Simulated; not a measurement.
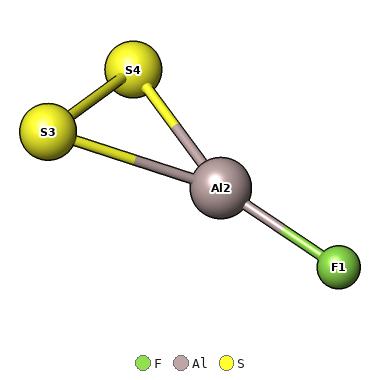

The system is AlFS₂ (SMILES [F][Al]1[S][S]1) with the probe F-; the picture shows it without the atoms that are moved over the map. The probe is moved over a plane parallel to the molecule's main plane, 2.70 Å above it. The first coordinate is: x of the probe's F atom; the second: y of the probe's F atom. Nothing is relaxed (molecule and probe rigid). Grid: 21 × 17 points; 189 points were computed and 168 follow by symmetry. Energies: kJ/mol, counted from molecule and probe far apart, each relaxed in its own basis (no counterpoise correction). Theory: RHF/def2-SVPD.

Range: x of the probe's F atom from −3.60 to 3.60 Å; y of the probe's F atom from −2.88 to 2.88 Å.

### What will the energy surface look like?

The lowest grid point is at x of the probe's F atom = 0.72 Å, y of the probe's F atom = 0.00 Å [nearest 1 Al at 2.71 Å], −157 kJ/mol from molecule and probe far apart, each relaxed in its own basis (no counterpoise correction). No other kind of well shows on this grid. The highest grid point, x of the probe's F atom = −2.16 Å, y of the probe's F atom = −1.44 Å [nearest 1 S at 2.85 Å], lies 164 kJ/mol above the lowest. Fitted over the points near the minimum, the curvatures are about 0.84 and 1.3 eV/Å² along the soft and the stiff direction.

```
y of the probe's F atom ↓, x of the probe's F atom →  −3.60  −2.88  −2.16  −1.44  −0.72  0.00  0.72  1.44  2.16  2.88  3.60
                                                2.88      4      1     −3    −11    −22   −34   −42   −42   −36   −26   −19
                                                2.16      5      4      2     −5    −24   −48   −64   −63   −49   −33   −21
                                                1.44      7      7      7      1    −28   −73   −98   −90   −63   −38   −23
                                                0.72      7      7      5     −6    −47  −107  −138  −117   −74   −41   −23
                                                0.00      7      6      2    −13    −60  −126  −157  −129   −77   −41   −22
                                               −0.72      7      7      5     −6    −47  −107  −138  −117   −74   −41   −23
                                               −1.44      7      7      7      1    −28   −73   −98   −90   −63   −38   −23
                                               −2.16      5      4      2     −5    −24   −48   −64   −63   −49   −33   −21
                                               −2.88      4      1     −3    −11    −22   −34   −42   −42   −36   −26   −19
```

The table holds every second grid line.

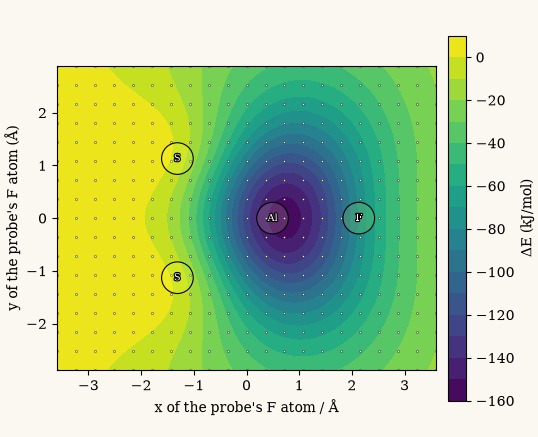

In the figure: filled contours, dots at the grid points, labelled circles for the molecule's atoms, projected on the plane. Between grid points the surface is interpolated.

Time for the 189 points that were run: 12 min on 1 thread of Arm Neoverse V2, with other jobs on the host.
